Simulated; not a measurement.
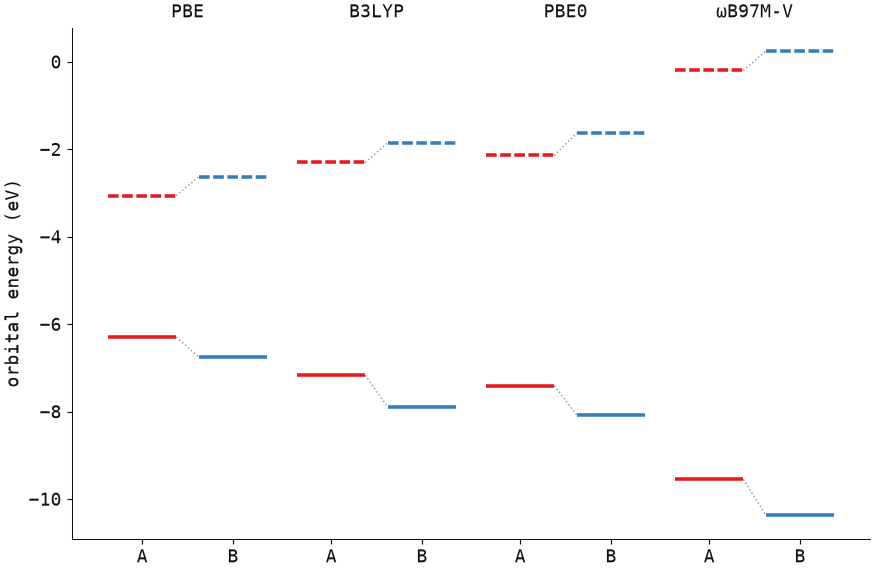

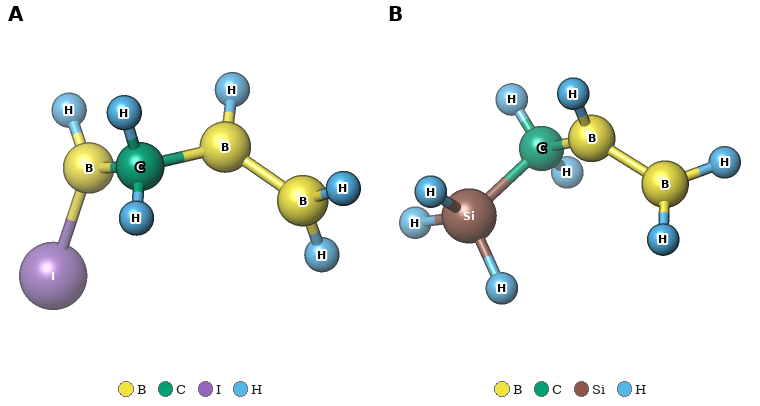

One change: A, CH₆B₃I (SMILES BBCBI), becomes B, CH₈B₂Si (SMILES BBC[SiH3]). BHI (bound through B) on C is replaced by SiH₃. HOMO (solid) and LUMO (dashed) computed in def2-TZVPP at PBE0-D4/def2-TZVP geometries, both minima by their frequencies, gas phase. Empty levels above zero depend strongly on the basis.

What does the change do to HOMO and LUMO?

PBE: the HOMO falls by 0.46 eV, the LUMO rises by 0.43 eV, and the separation goes from 3.24 to 4.13 eV. B3LYP: the HOMO falls by 0.74 eV, the LUMO rises by 0.46 eV, and the separation goes from 4.87 to 6.06 eV. PBE0: the HOMO falls by 0.67 eV, the LUMO rises by 0.52 eV, and the separation goes from 5.27 to 6.46 eV. ωB97M-V: the HOMO falls by 0.82 eV, the LUMO rises by 0.45 eV, and the separation goes from 9.35 to 10.63 eV.

Do the functionals agree on the effect?

They agree on the direction for both levels; the HOMO shift lies between −0.82 and −0.46 eV and the LUMO shift between 0.43 and 0.52 eV, while the separations themselves differ by up to 6.5 eV between functionals.

Note: core potentials past krypton; spin-orbit coupling is left out, and with I it can shift these values; one conformer of each flexible molecule.
